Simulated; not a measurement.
B₂FH₅Si

The calculation's input:

```
basis:
  gaussian: {orbitals: def2-TZVPD}
crystal:
  periodic: [false, false, false]
  atoms:
    - {symbol: B, position_ang: [-0.495148, 1.765041, 0.310878]}
    - {symbol: B, position_ang: [0.325892, 0.562388, 0.861725]}
    - {symbol: F, position_ang: [-1.099818, 2.818962, -0.040636]}
    - {symbol: Si, position_ang: [1.365755, 1.523277, 2.355876]}
    - {symbol: H, position_ang: [-0.385475, -0.256339, 1.380785]}
    - {symbol: H, position_ang: [1.126191, 0.168153, 0.055611]}
    - {symbol: H, position_ang: [2.239890, 2.620098, 1.850900]}
    - {symbol: H, position_ang: [0.480664, 2.125708, 3.393097]}
    - {symbol: H, position_ang: [2.236319, 0.522221, 3.028039]}
hamiltonian: {xc: pbe0}
output: {forces: true, orbitals: {seedname: orbitals}}
```

Launched as:

```sh
dft run input.yaml --threads 2 --pin off --max-ram 4350MiB --events-out events.jsonl --progress --plain --runs-dir runs
```

Geometry: B3LYP-D3(BJ)/6-311G**.

Level of theory: isolated molecule in a Gaussian basis; Kohn-Sham density functional theory, functional PBE0.

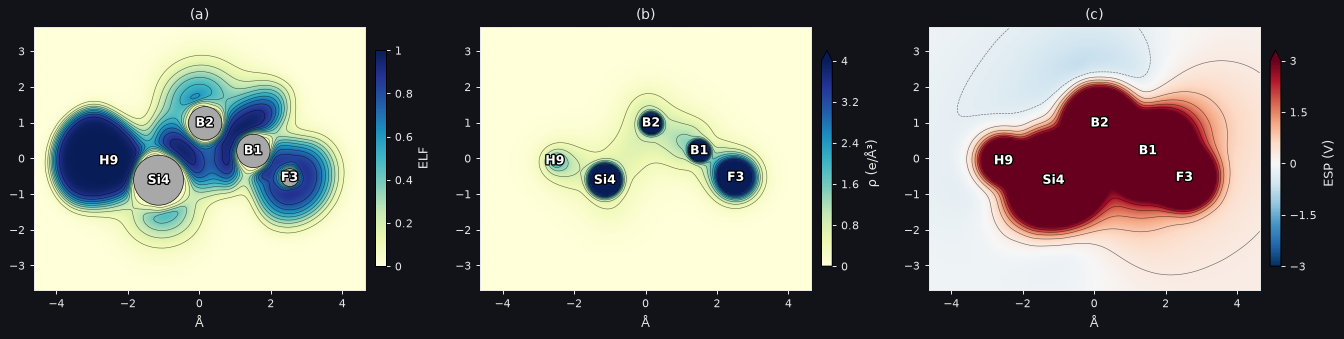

Figure 1. (a) electron localisation function; (b) electron density; (c) electrostatic potential on the plane of atoms B2, Si4 and H9. Grey discs cover the atomic cores in the ELF map.

Q: What does the map show?

A: The section cuts through B, F, Si and H sites. B–F (1.26 Å): ρ is about 2.6 e/Å³ halfway; the ELF peaks at about 0.85 between the atoms; a short, strongly polar bond. B–B (1.56 Å): ρ at the midpoint is about 1.2 e/Å³; the ELF peaks at about 0.95 between the atoms, as expected for localised, covalent bonding. Si–B (2.06 Å): ρ at the midpoint is about 0.65 e/Å³; the ELF peaks at about 0.95 between the atoms: a shared electron pair. Si–H (1.49 Å): the density is about 0.8 e/Å³ at the midpoint; the ELF climbs to about 1 towards the hydrogen, as it does in any bond to H. The ELF also peaks beside F3, away from the bonds: lone-pair regions. In this plane, outside the dense part of the molecule, the potential is most negative (−0.7 V) near H6, which lies off the plane.

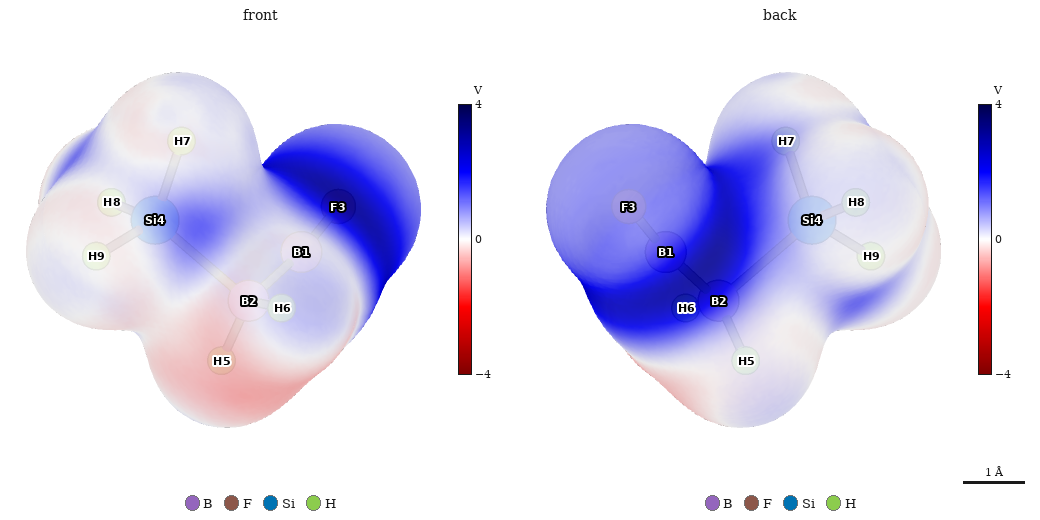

Figure 2. The electrostatic potential painted on the density surface at 0.004 e/bohr³, seen from the front and from behind; red is negative and blue positive.

Q: Where is the surface potential most negative and most positive?

A: The most negative region (about −0.6 V) lies over H6, the most positive (about +3.0 V) over B1.

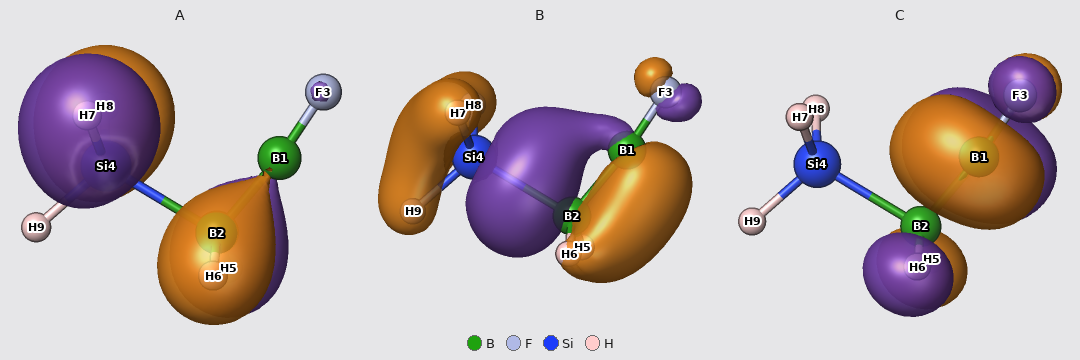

Figure 3. Three frontier orbitals at ±0.1 Å⁻³ᐟ² (orange and purple are the two phases), in no order.

Q: Which picture is the HOMO−1, the HOMO and the LUMO?

A: A is the HOMO−1 (−9.06 eV). It lies mainly on Si4 (about 25 %), H8 (about 20 %), H7 (about 20 %), B2 (about 15 %), H6 (about 10 %) and H5 (about 10 %). B is the HOMO (−7.85 eV). Its weight (Hirshfeld) is mainly on Si4 (about 30 %), B2 (about 30 %) and B1 (about 15 %). C is the LUMO (−1.35 eV). It lies mainly on B1 (about 55 %), B2 (about 15 %) and F3 (about 15 %).

Q: What is the HOMO–LUMO gap?

A: 6.50 eV between the orbital energies.

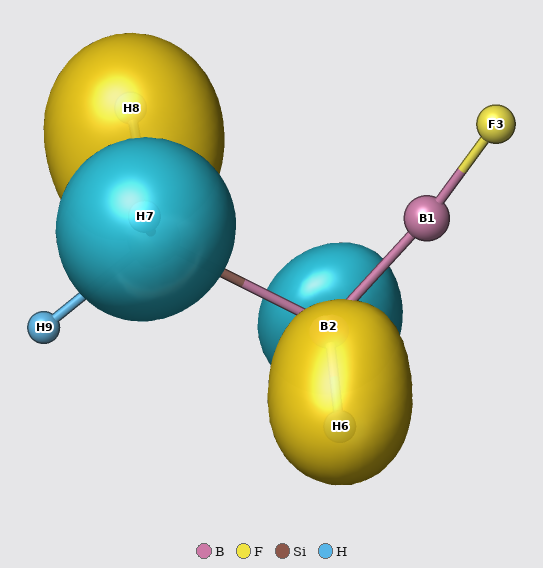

Figure 4. The HOMO−1 at ±0.15 Å⁻³ᐟ² (yellow and cyan are the two phases), seen at a tilt.

Q: What is the character of this orbital?

A: Its weight (Hirshfeld) is mainly on Si4 (about 25 %), H8 (about 20 %), H7 (about 20 %), B2 (about 15 %), H6 (about 10 %) and H5 (about 10 %). Its energy is −9.06 eV.

The run behind this (9 atoms in its input) took 5.1 s on 2 threads of Arm Neoverse V1. The host was shared, so the time is rough. The program was a development build.
